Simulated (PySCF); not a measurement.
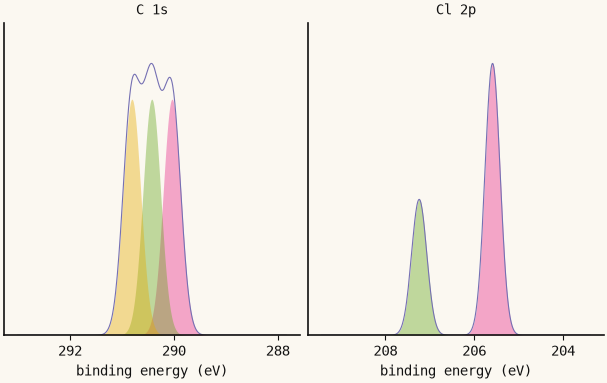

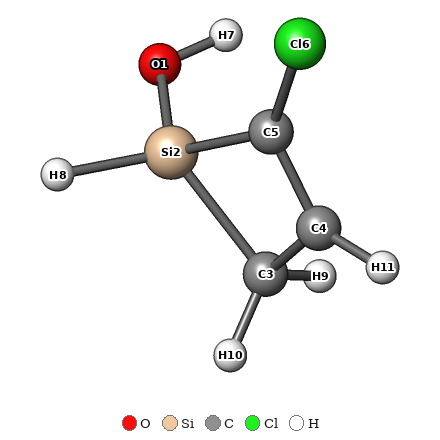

Simulated XPS of C₃H₅ClOSi, SMILES O[Si@H]1CC=C1Cl. Vertical core-electron binding energies by ΔSCF (PBE0, pcX-2 on the ionised atom, pcseg-1 elsewhere, spin-free X2C; PySCF, at a PBE0-D3(BJ)/def2-SVP geometry (no frequency check)), gas phase, against the vacuum level. One atom of each kind was ionised; within a panel, areas follow the number of like atoms and 2j + 1 (2p levels are split by first-order spin-orbit coupling, an approximation), each panel is scaled alone, Gaussians of 0.4 eV full width. Only the regions named are shown. Lines closer than the width merge in the curve.

Assign the components.

Answer.
| level | atoms | binding energy (eV) |
| --- | --- | --- |
| C 1s | C5 | 290.8 |
| C 1s | C4 | 290.4 |
| C 1s | C3 | 290.0 |
| Cl 2p1/2 | Cl6 | 207.2 |
| Cl 2p3/2 | Cl6 | 205.6 |

How large is the chemical shift across the C 1s region?

Answer. 0.8 eV, from C3 at 290.0 eV to C5 at 290.8 eV.

Run time: the PySCF run behind this (11 atoms in its input) took 65 s (wall time) on one thread of Arm Neoverse V1, with a peak memory of 0.59 GiB. The host was shared, so the time is rough.
